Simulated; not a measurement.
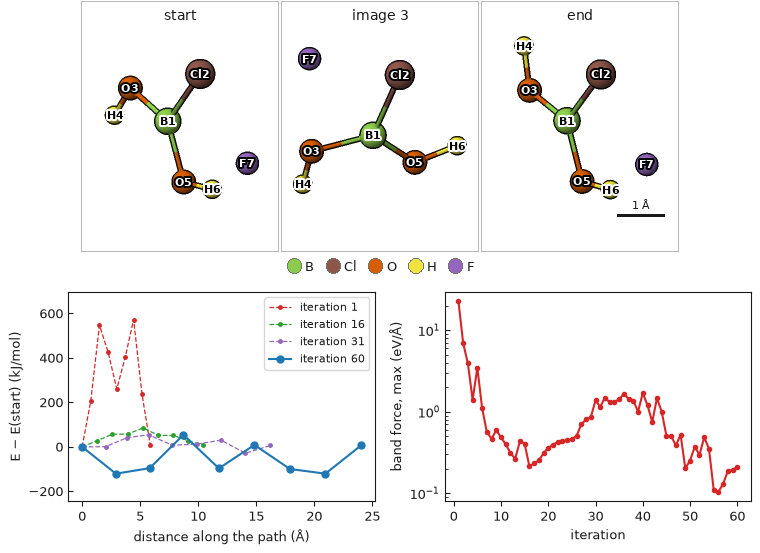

A nudged-elastic-band calculation for BH$_{2}$O$_{2}$ClF (multiplicity 2). Images are numbered from 0 (start) to 8 (end). The plot follows the band through its iterations. A ball-and-stick model, seen from a free direction.

These are results of UKS PBE-D4/cc-pVDZ, not measurements. Run with 7 movable images; climbing image; force threshold 0.05 eV/Å; iteration limit 60; starting path through a guess of the saddle point.

### How did the profile develop, and is the result final?

The result isn't final. The band hadn't converged when the run stopped after 60 iterations. The largest component of the band force went from 23 to 0.21 eV/Å. The barrier read from it is provisional, though the highest image hardly moved in the last two iterations. The first iteration put the highest image at 572.9 kJ/mol. Relative to the start the highest point is image 3 at +54.2 kJ/mol and the end lies at +6.2 kJ/mol, but the profile dips to −120.8 kJ/mol at image 1 on the way, so there may be more than one step; on an unconverged band the side maxima are provisional.

Cost: 15 min on 2 threads of Arm Neoverse V1, with other jobs on the host, peak memory 0.19 GiB.
